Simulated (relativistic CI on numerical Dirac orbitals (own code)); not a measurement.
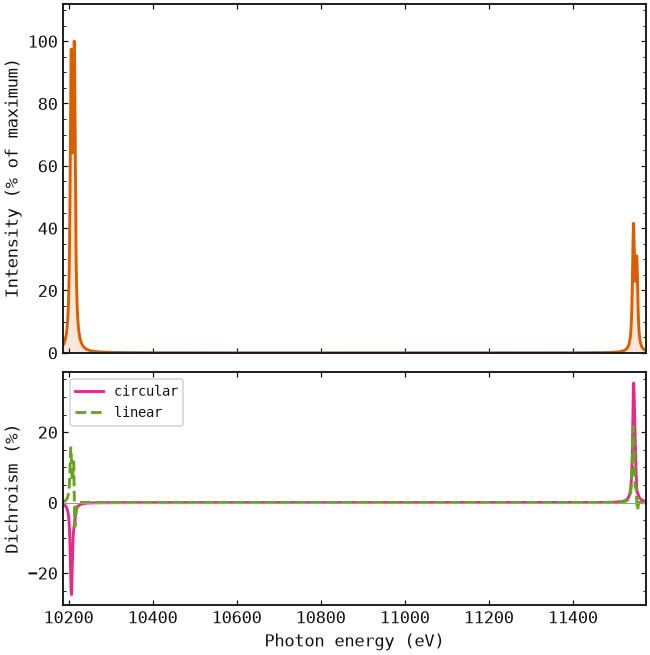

L₂,₃ X-ray absorption of W VI (W⁵⁺), [Xe] 4f¹⁴ 5d, in a field of D4h symmetry with 10Dq = 63,100, Ds = −860, Dt = 260 cm⁻¹. Multiplet model: relativistic Dirac–Coulomb–Breit theory, one configuration a step, Slater integrals scaled by 0.9, 80 K, Voigt broadening (Lorentzian 5 eV, Gaussian 1 eV full widths), computed with a radial Dirac CI code. Dichroism is for the ground state at zero temperature, magnetised by an exchange field of 10 meV on Sz (linear: z less the mean of x and y).

Question: Give the peaks, the centroid and the ground-state spin.

Answer: The main maxima lie at 10206.5 eV (97), 10213.6 eV (100), 11544.2 eV (42) and 11551.9 eV (31), heights in % of the largest; the centroid is at 10575.1 eV. The lower edge holds 0.73 of the intensity (branching ratio, edges parted at 10884 eV), and the core spin-orbit splitting of the orbitals is 1370 eV. The ground state has S = 0.50. The circular dichroism (Δm = −1 less Δm = +1) is largest at 11544.5 eV, 34 % of the isotropic maximum; its integrals over the lower and upper edge are −0.041 and 0.050 of the sum over the three polarisations. The magnetised ground state has ⟨Lz⟩ = 0.34 and ⟨Sz⟩ = −0.38.

Limits of the model: free-ion energies, so absolute edge positions are off by a few eV from solids.
